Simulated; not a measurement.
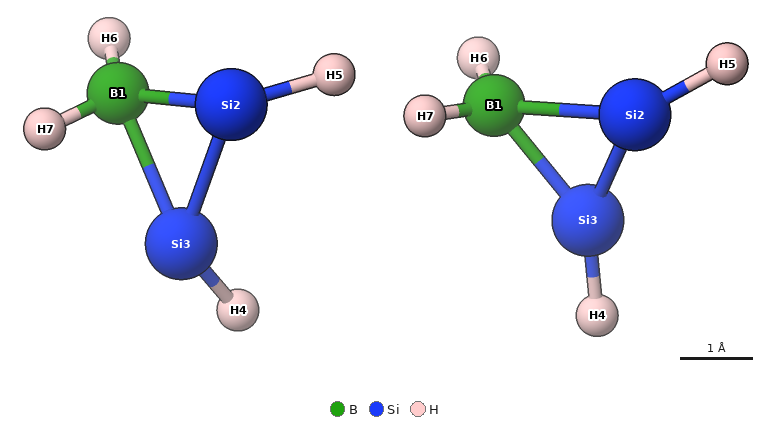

Two geometries of BSi2H4 (multiplicity 2), drawn at one scale. One is the start of a relaxation, the other its converged end. The picture is a ball-and-stick view, seen at a tilt.

These are results of an electronic-structure code, UKS PBE-D4/def2-SVP, not measurements. Settings: force threshold 0.03 eV/Å; at most 250 steps.

**Which one is relaxed?**

The left one is the relaxed one. After 13 accepted moves (14 points after the start) the energy has fallen by 139.0 kJ/mol. The largest force component goes from 4.4 to 0.03 eV/Å. The line search rejected the trial step at point 12 of the run, counted from 0. The largest move after the best rigid fit is that of Si3, 0.56 Å. By element the largest moves are Si 0.56 Å, H 0.48 Å, B 0.21 Å. Among the contacts that change: Si2–Si3 1.908 → 2.222 Å, B1–Si2 2.236 → 1.954 Å, B1–Si3 2.060 → 2.286 Å, Si3–H4 1.420 → 1.527 Å. Among the angles between lasting bonds that change: Si3–B1–H7 114.8° → 84.2°, Si2–Si3–H4 151.1° → 126.7°, Si3–Si2–H5 139.8° → 117.4°.

A run of the calculation behind this (7 atoms in its input) took 22 s of wall time on 2 threads of Arm Neoverse V2. Launch command: `dft run in.yaml --threads 2 --pin off --events-out ev --progress --plain --max-ram 4352MiB`. The host was shared, and the program was a development build.
